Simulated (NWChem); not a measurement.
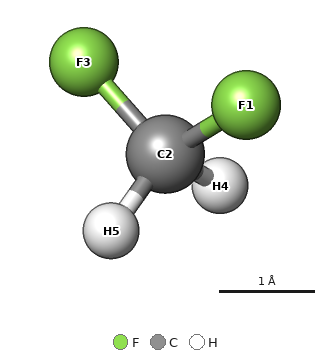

**Figure 1.** The input geometry (ball-and-stick view, seen at a tilt; atoms are numbered from 1 in the order of the input).

## Excited-state calculation of CH$_{2}$F$_{2}$ (part 1 of 2)

System: CH$_{2}$F$_{2}$, SMILES FCF.
Method: TDA (B3LYP)/def2-SVP, RKS (NWChem 7.3.0).

The geometry comes from this level: PBE0-D4/def2-TZVP.

**Input**
```
start struct
title "CH2F2"
memory stack 880 mb heap 220 mb global 1100 mb

geometry noautosym nocenter noautoz
   F    -1.073300    0.191200    0.698300
   C     0.010100   -0.016900   -0.082300
   F     1.090500   -0.179200    0.713200
   H    -0.142700   -0.932900   -0.659500
   H     0.165300    0.864200   -0.711100
end

basis spherical bse
   * library def2-SVP
end

dft
   xc b3lyp
   grid fine
   convergence energy 1e-08
   iterations 100
   mulliken
   noprint "final vectors analysis"
end

tddft
   cis
   nroots 4
   notriplet
end

task tddft energy
```

Command:
```bash
nwchem struct.nw > struct.out
```

**The program's output**
```
Northwest Computational Chemistry Package (NWChem) 7.3.0
             --------------------------------------------------------

           Job information
           ---------------

    nwchem branch   = 7.3.0
    use scalapack   = T
    input           = struct.nw
    prefix          = struct.
    data base       = ./struct.db
    status          = startup
    nproc           =        1

           Memory information
           ------------------

    heap     =     28835838 doubles =      220.0 Mbytes
    stack    =    115343355 doubles =      880.0 Mbytes
    global   =    144179200 doubles =     1100.0 Mbytes (distinct from heap & stack)
    total    =    288358393 doubles =     2200.0 Mbytes
    verify   = yes
    hardfail = no

           Directory information
           ---------------------

  0 permanent = .
  0 scratch   = .

                                NWChem Input Module
                                -------------------

                                       CH2F2
                                       -----

 Scaling coordinates for geometry "geometry" by  1.889725989
 (inverse scale =  0.529177249)

                             Geometry "geometry" -> ""
                             -------------------------

 Output coordinates in angstroms (scale by  1.889725989 to convert to a.u.)

  No.       Tag          Charge          X              Y              Z
 ---- ---------------- ---------- -------------- -------------- --------------
    1 F                    9.0000    -1.07330000     0.19120000     0.69830000
    2 C                    6.0000     0.01010000    -0.01690000    -0.08230000
    3 F                    9.0000     1.09050000    -0.17920000     0.71320000
    4 H                    1.0000    -0.14270000    -0.93290000    -0.65950000
    5 H                    1.0000     0.16530000     0.86420000    -0.71110000

      Atomic Mass
      -----------

      F                 18.998400
      C                 12.000000
      H                  1.007825

 Effective nuclear repulsion energy (a.u.)      77.4682161420

            Nuclear Dipole moment (a.u.)
            ----------------------------
        X                 Y               Z
 ---------------- ---------------- ----------------
     0.4497547853    -0.1173519839    20.4829289628

            XYZ format geometry
            -------------------
     5
 geometry
 F                    -1.07330000     0.19120000     0.69830000
 C                     0.01010000    -0.01690000    -0.08230000
 F                     1.09050000    -0.17920000     0.71320000
 H                    -0.14270000    -0.93290000    -0.65950000
 H                     0.16530000     0.86420000    -0.71110000

 ==============================================================================
                                internuclear distances
 ------------------------------------------------------------------------------
       center one      |      center two      | atomic units |  angstroms
 ------------------------------------------------------------------------------
    2 C                |   1 F                |     2.55386  |     1.35144
    3 F                |   2 C                |     2.55388  |     1.35145
    4 H                |   2 C                |     2.06626  |     1.09342
    5 H                |   2 C                |     2.06648  |     1.09353
 ------------------------------------------------------------------------------
                         number of included internuclear distances:          4
 ==============================================================================

 ==============================================================================
                                 internuclear angles
 ------------------------------------------------------------------------------
        center 1       |       center 2       |       center 3       |  degrees
 ------------------------------------------------------------------------------
    1 F                |   2 C                |   3 F                |   108.63
    1 F                |   2 C                |   4 H                |   108.78
    1 F                |   2 C                |   5 H                |   108.77
    3 F                |   2 C                |   4 H                |   108.77
    3 F                |   2 C                |   5 H                |   108.77
    4 H                |   2 C                |   5 H                |   113.03
 ------------------------------------------------------------------------------
                            number of included internuclear angles:          6
 ==============================================================================

 Summary of "ao basis" -> "" (spherical)
 ------------------------------------------------------------------------------
       Tag                 Description            Shells   Functions and Types
 ---------------- ------------------------------  ------  ---------------------
 *                          def2-SVP                  on all atoms

                                 NWChem DFT Module
                                 -----------------

                                       CH2F2

                      Basis "ao basis" -> "ao basis" (spherical)
                      -----
  [basis functions not shown]

 Summary of "ao basis" -> "ao basis" (spherical)
 ------------------------------------------------------------------------------
       Tag                 Description            Shells   Functions and Types
 ---------------- ------------------------------  ------  ---------------------
 F                          def2-SVP                 6       14   3s2p1d
 C                          def2-SVP                 6       14   3s2p1d
 H                          def2-SVP                 3        5   2s1p

 Summary of "ao basis" -> "ao basis" (spherical)
 ------------------------------------------------------------------------------
       Tag                 Description            Shells   Functions and Types
 ---------------- ------------------------------  ------  ---------------------
 F                          def2-SVP                 6       14   3s2p1d
 C                          def2-SVP                 6       14   3s2p1d
 H                          def2-SVP                 3        5   2s1p

  Caching 1-el integrals
  itol2e modified to match energy
  convergence criterion.
  tol_rho modified to match energy
  convergence criterion.

            General Information
            -------------------
          SCF calculation type: DFT
          Wavefunction type:  closed shell.
          No. of atoms     :     5
          No. of electrons :    26
           Alpha electrons :    13
            Beta electrons :    13
          Charge           :     0
          Spin multiplicity:     1
          Use of symmetry is: off; symmetry adaption is: off
          Maximum number of iterations: 100
          AO basis - number of functions:    52
                     number of shells:    24
          Convergence on energy requested:  1.00D-08
          Convergence on density requested:  1.00D-05
          Convergence on gradient requested:  5.00D-04

              XC Information
              --------------
                         B3LYP Method XC Potential
                     Hartree-Fock (Exact) Exchange  0.200
                        Slater Exchange Functional  0.800 local
                    Becke 1988 Exchange Functional  0.720 non-local
              Lee-Yang-Parr Correlation Functional  0.810
                  VWN I RPA Correlation Functional  0.190 local

             Grid Information
             ----------------
          Grid used for XC integration:  fine
          Radial quadrature: Mura-Knowles
          Angular quadrature: Lebedev.
          Tag              B.-S. Rad. Rad. Pts. Rad. Cut. Ang. Pts.
          ---              ---------- --------- --------- ---------
          F                   0.50       70           7.0       590
          C                   0.70       70           6.0       590
          H                   0.35       60           7.0       590
          Grid pruning is: on
          Number of quadrature shells:   330
          Spatial weights used:  Erf1

          Convergence Information
          -----------------------
          Convergence aids based upon iterative change in
          total energy or number of iterations.
          Levelshifting, if invoked, occurs when the
          HOMO/LUMO gap drops below (HL_TOL):  1.00D-02
          DIIS, if invoked, will attempt to extrapolate
          using up to (NFOCK): 10 stored Fock matrices.

                    Damping( 0%)  Levelshifting(0.5)       DIIS
                  --------------- ------------------- ---------------
          dE  on:    start            ASAP                start
          dE off:    2 iters        100 iters           100 iters

      Screening Tolerance Information
      -------------------------------
          Density screening/tol_rho:  1.00D-11
          AO Gaussian exp screening on grid/accAOfunc:  18
          CD Gaussian exp screening on grid/accCDfunc:  20
          XC Gaussian exp screening on grid/accXCfunc:  20
          Schwarz screening/accCoul:  1.00D-09

      Superposition of Atomic Density Guess
      -------------------------------------

 Sum of atomic energies:        -237.20839128

      Non-variational initial energy
      ------------------------------

 Total energy =    -238.055446
 1-e energy   =    -483.364587
 2-e energy   =     167.840924
 HOMO         =      -0.391881
 LUMO         =       0.162195

   Time after variat. SCF:      0.1

     ---------------------------------------------
      Total Density - Mulliken Population Analysis
     ---------------------------------------------

    Atom       Charge   Shell Charges
 -----------   ------   -------------------------------------------------------
    1 F    9     9.44   1.99  1.14  0.77  3.46  2.07  0.00
    2 C    6     5.15   1.99  0.87  0.21  1.48  0.50  0.09
    3 F    9     9.44   1.99  1.14  0.77  3.46  2.07  0.00
    4 H    1     0.99   0.73  0.24  0.02
    5 H    1     0.99   0.73  0.24  0.02
   Time prior to 1st pass:      0.1

 Grid_pts file          = ./struct.gridpts.0
 Record size in doubles =  12289        No. of grid_pts per rec  =   3070
 Max. records in memory =     71        Max. recs in file   = *********
```

Time and hardware: the NWChem run behind this (5 atoms in its input) took 18 s of wall time on one thread of Intel Xeon Platinum 8375C (Ice Lake). The host was shared with other jobs, which can slow a run.
